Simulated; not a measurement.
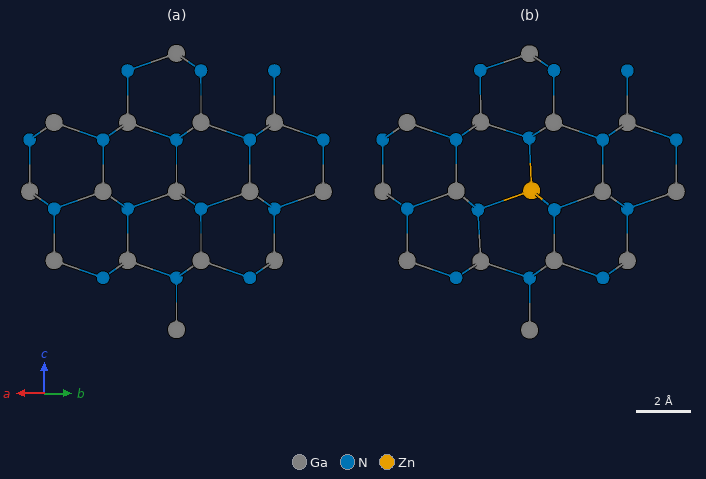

Left: perfect GaN. Right: the same region with one point defect, after relaxing the atoms in a supercell of 96 sites. The picture is a ball-and-stick view of the atoms within 6.0 Å of one point, in a slice 3.4 Å thick across the line of sight, seen along [110].

Theory: DFT, HSE06, PAW, plane waves. (plane-wave cutoff 420 eV; k-point mesh 1 × 1 × 1; mesh shifted by (0.25, 0.25, 0.25); collinear spin) Fermi-Dirac smearing of 0.01 eV. The axes drawn are those of the host's conventional cell.

> Which defect is it?

A gallium atom is replaced by zinc.

The charge state of the cell is 0.

> What does the relaxation do around it?

In the host the Ga atom has 4 N at 1.95 Å; the Zn atom ends with 4 N at 1.99 to 2.14 Å. Of the host's atoms, a nitrogen atom moves furthest from its site, by 0.11 Å. The Zn atom itself moves 0.09 Å from where it was put. The cell's net moment is 1.00 μB.

Run time: the HSE06 relaxation behind this (96 atoms in its input) took 4 min (wall time) on one NVIDIA GB300 GPU, with 8 threads of Arm Neoverse V2. The machine was shared with other jobs. The program was a development build.
